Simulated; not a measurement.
A series of calculations on CH3BOSe

**1. Relaxation**

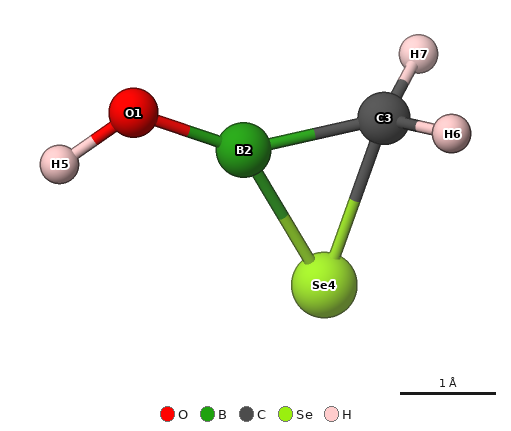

CH3BOSe, before the relaxation. The picture is a ball-and-stick view, seen at a tilt.

The run was meant to prepare an end point of a later path (torsion) calculation, from a guessed geometry; whether the relaxed structure still is that end point isn't judged here.

The calculation used an electronic-structure code, RKS B3LYP/def2-mTZVP.

Input
```yaml
crystal:
  periodic: [false, false, false]
  atoms:
    - { symbol: O, position_ang: [-1.06247, 1.20238, -0.6937] }
    - { symbol: B, position_ang: [-0.38284, 0.19828, -0.19911] }
    - { symbol: C, position_ang: [0.92661, -0.24854, 0.43543] }
    - { symbol: Se, position_ang: [-0.48599, -1.67699, 0.15447] }
    - { symbol: H, position_ang: [-1.94859, 1.06763, -1.03161] }
    - { symbol: H, position_ang: [1.13907, -0.09831, 1.48605] }
    - { symbol: H, position_ang: [1.81422, -0.44446, -0.15154] }
basis:
  gaussian: { orbitals: def2-mTZVP }
hamiltonian:
  xc: b3lyp
relax:
  f_tol: 0.015
  max_steps: 40
```

Command:
```bash
dft run input.yaml --threads 2 --pin off --max-ram 3072MiB --backend cpu --events-out ev --progress --plain --runs-dir out
```

### What does the optimiser find from here?

The atom that moves furthest after the best rigid fit is Se4 (0.055 Å). By element the largest moves are Se 0.055 Å, O 0.042 Å, B 0.029 Å, H 0.029 Å, C 0.008 Å. Some distances before and after: C3–Se4 2.029 → 2.089 Å, O1–B2 1.309 → 1.343 Å, B2–Se4 1.911 → 1.925 Å, O1–H5 0.958 → 0.967 Å. Bond angles that change, for instance: B2–O1–H5 120.4° → 114.5°, O1–B2–C3 146.0° → 141.9°, C3–B2–Se4 71.4° → 73.7°. The energy falls by 1.59 kcal/mol in 6 geometry steps. Largest force component: 1.6 eV/Å at the start, 0.0013 eV/Å at the end. The run took 19 s on 2 threads of AMD EPYC 7R43 64-Core Processor (Zen 3) (shared host), peak memory 0.24 GiB.

Step by step:

```tsv
step	E − E(0), kcal/mol	largest force component, eV/Å
0	0.00	1.6464
1	-1.05	0.8132
2	-1.43	0.2105
3	-1.46	0.1959
4	-1.56	0.0613
5	-1.59	0.0272
6	-1.59	0.0013
```

Final geometry:

```xyz
7

O    -1.0394    1.2372   -0.6913
B    -0.3905    0.1703   -0.1973
C     0.9274   -0.2403    0.4339
Se   -0.5209   -1.7191    0.1490
H    -1.9299    1.0492   -1.0194
H     1.1371   -0.0746    1.4846
H     1.8162   -0.4229   -0.1595
```

The end point in the same view:

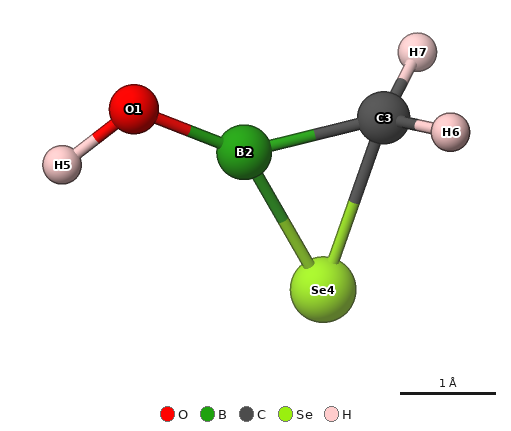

**2. Relaxation**

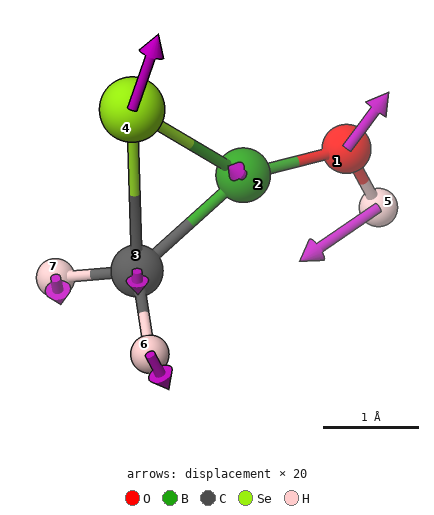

A relaxation of CH3BOSe. The starting structure is drawn; purple arrows show the displacements, magnified 20 times. The two geometries are superimposed by the best rigid fit.

The picture is a ball-and-stick view, seen from a free direction.

The run was meant to prepare an end point of a later path (torsion) calculation, from a guessed geometry; whether the relaxed structure still is that end point isn't judged here.

Computed with RKS B3LYP/def2-mTZVP.

Input
```yaml
crystal:
  periodic: [false, false, false]
  atoms:
    - { symbol: O, position_ang: [-1.06247, 1.20238, -0.6937] }
    - { symbol: B, position_ang: [-0.38284, 0.19828, -0.19911] }
    - { symbol: C, position_ang: [-0.38242, -1.29013, 0.11959] }
    - { symbol: Se, position_ang: [1.29597, -0.25437, 0.59398] }
    - { symbol: H, position_ang: [-1.94859, 1.06763, -1.03161] }
    - { symbol: H, position_ang: [-0.18809, -2.04137, -0.63499] }
    - { symbol: H, position_ang: [-0.86602, -1.6911, 1.00057] }
basis:
  gaussian: { orbitals: def2-mTZVP }
hamiltonian:
  xc: b3lyp
relax:
  f_tol: 0.015
  max_steps: 40
```

Launched with:
```bash
dft run input.yaml --threads 2 --pin off --max-ram 3072MiB --backend cpu --events-out ev --progress --plain --runs-dir out
```

What happened in the run?

Answer. The largest move after the best rigid fit is that of H5, 0.053 Å. Largest moves by element: H 0.053 Å, Se 0.044 Å, O 0.038 Å, C 0.016 Å, B 0.013 Å. Among the contacts that change: C3–Se4 2.029 → 2.084 Å, O1–B2 1.309 → 1.344 Å, O1–H5 0.958 → 0.968 Å. Bond angles that change, for instance: B2–O1–H5 120.4° → 114.2°, C3–B2–Se4 71.4° → 73.7°, O1–B2–Se4 142.6° → 140.4°. The energy falls by 5.73 kJ/mol in 6 geometry steps. The largest force component goes from 1.6 to 0.01 eV/Å.

**3. Path**

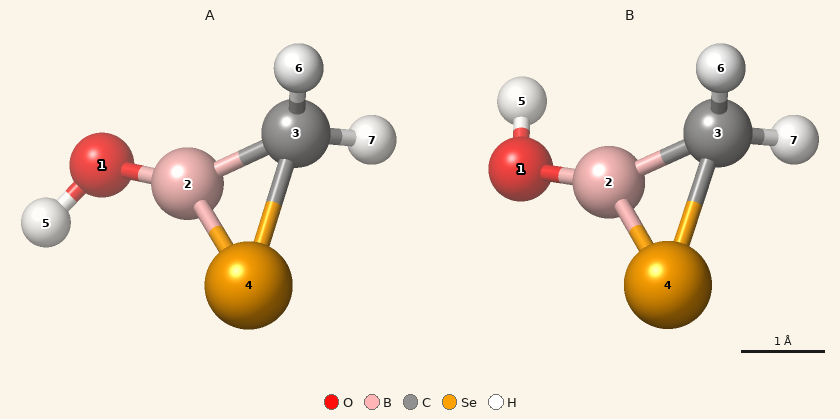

The two relaxed end points of a path for CH$_{3}$BOSe. The picture is a ball-and-stick view, seen at a tilt.

Computed with an electronic-structure code, RKS B3LYP/def2-mTZVP.

Set-up: 9 movable images; climbing image; force threshold 0.03 eV/Å; iteration limit 57.

Start:
```xyz
7

O    -1.0394    1.2372   -0.6913
B    -0.3905    0.1703   -0.1973
C     0.9274   -0.2402    0.4339
Se   -0.5209   -1.7191    0.1491
H    -1.9299    1.0492   -1.0194
H     1.1371   -0.0745    1.4846
H     1.8162   -0.4228   -0.1595
```

End:
```xyz
7

O    -1.4759    0.7450   -0.7668
B    -0.5697   -0.0818   -0.2180
C     0.8257   -0.2057    0.3848
Se   -0.3513   -1.9215    0.2601
H    -1.1815    1.6643   -0.8397
H     1.0369    0.0762    1.4107
H     1.7158   -0.2766   -0.2311
```

**What barrier does the band find between them, and by what path?**

The highest point, image 5, lies 0.43 eV above the start and 0.38 eV above the end; the end is at +0.05 eV relative to the start. The motion is a rotation about the O1–B2 bond by about 180°. No bond forms or breaks between the ends. Bond angles that change up to the highest image, for instance: B2–O1–H5 114.5° → 121.0°, O1–B2–Se4 144.4° → 141.6°. The band is converged.

Energies of the converged images:

```tsv
image	path (Å)	E (eV)
0	0.00	0.000
1	0.19	0.025
2	0.38	0.111
3	0.57	0.248
4	0.76	0.379
5	0.95	0.433
6	1.13	0.385
7	1.31	0.275
8	1.50	0.159
9	1.68	0.079
10	1.86	0.053
```

The geometry at the top of the path:

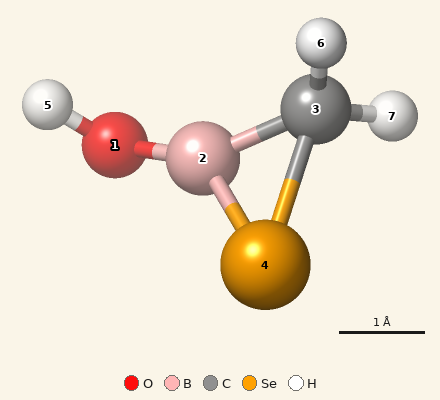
